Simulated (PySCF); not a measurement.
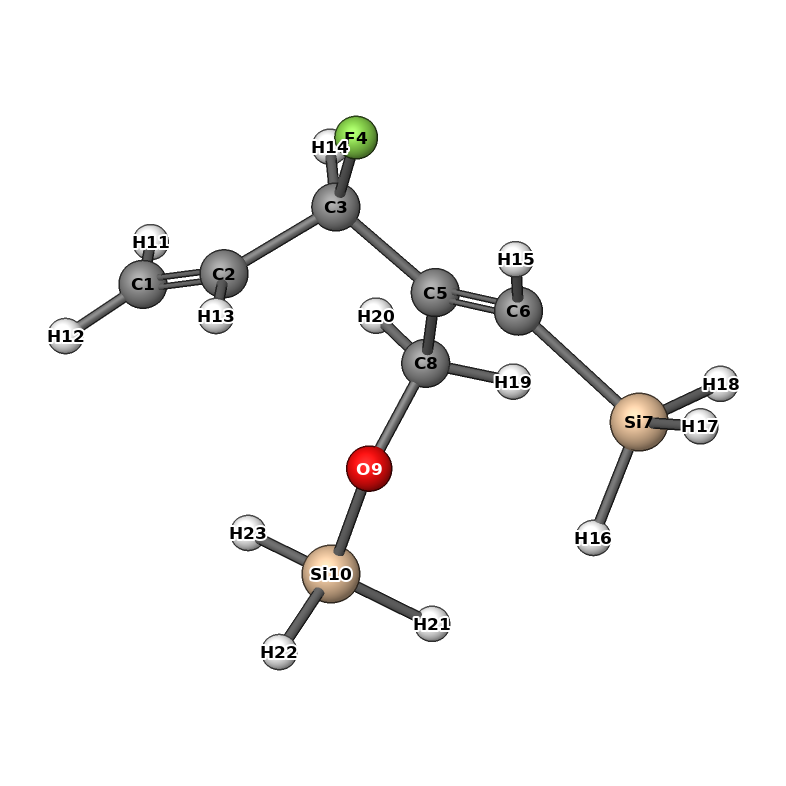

The questions are on isotropic NMR shieldings of the Si atoms. The geometry was computed by an optimisation with GFN2-xTB. No frequency run is at hand to confirm it as a minimum. Level of theory: GIAO PBE0/pcSseg-1 NMR shielding, non-relativistic, gas phase (PySCF 2.14.0).

List the isotropic NMR shieldings of the Si atoms.

```
atom  σ (ppm)
 Si7    436.5
Si10    387.9
```

The geometry is semi-empirical. Around Si such bond lengths and angles can be off by a tenth of an ångström or more and by several degrees, and values that hang on the shape move with them.

The PBE0/pcSseg-1 NMR shielding run behind this (23 atoms in its input) took 2.1 min of wall time on one thread of Arm Neoverse N1, with a peak memory of 1.2 GiB. The host was shared with other jobs, which can slow a run.
